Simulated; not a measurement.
**HoSi2: single-point calculation**

HoSi2 (P6/mmm, 3 atoms in the cell), set up with DFT, LDA, plane waves, PAW, Ueff = 6 eV on Ho f.

The structure was built on a prototype by a generator; it need not be a known phase.

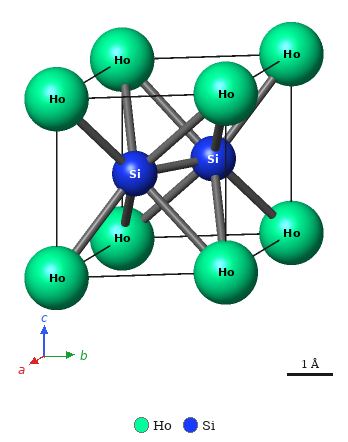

The structure (ball-and-stick view of the cell of the calculation, seen slightly off an axis). An atom can appear more than once, as a periodic image. Near neighbours in the periodic cell (some may lie outside the picture): Ho has 12 Si at 3.01 Å; Si has 6 Ho at 3.01 Å and 3 Si at 2.20 Å.

Input file:
```yaml
crystal:
  lattice:
    - [3.808345667365, -5.773508034568e-11, 0.0]
    - [-1.904172833632, 3.298124094359, 0.0]
    - [0.0, 0.0, 4.1235322123]
  atoms:
    - { symbol: Ho, position: [0.0, 0.0, 0.0], spin: 4.0 }
    - { symbol: Si, position: [0.3333333333333, 0.6666666666667, 0.5] }
    - { symbol: Si, position: [0.6666666666667, 0.3333333333333, 0.5] }
basis:
  ecutwfc: 420
  ecutrho_ratio: 4
kpoints:
  mp_grid: { grid: [8, 8, 8], kspacing: 0.3 }
hamiltonian:
  xc: lda
  hubbard: { sites: [{ species: Ho, l: f, u_eff: 6.0 }] }
scf:
  occupations: { method: gaussian, width: 0.05 }
  max_iter: 75
output:
  forces: true
  stress: true
magnetization:
  spin_polarized: true
```

Launch command:
```bash
dft run input.yaml --threads 4 --pin off --max-ram 9216MiB --backend cpu --events-out ev --progress --plain --runs-dir out
```

Log:
```
Error: invalid value for `kpoints.mp_grid.kspacing`: mutually exclusive with `grid` — set one or the other
```

Outcome:

| quantity | value |
| --- | --- |
| outcome | refused by the program |
| space group (tolerance 0.01 Å) | P6/mmm (191) |
| hardware | 4 threads of Arm Neoverse V1, 24 GiB of memory available, shared host |

Diagnosis:

A setting was made wrong on purpose: a mesh with a zero or a mesh and a spacing (`kpoints.mp_grid.kspacing`). The program refused the input: “invalid value for `kpoints.mp_grid.kspacing`: mutually exclusive with `grid` — set one or the other”

Timing: the run behind this (3 atoms in its input) lasted 0.2 s of wall time on 4 threads of Arm Neoverse V1. The machine was shared, so the time is rough. The program was a development build.
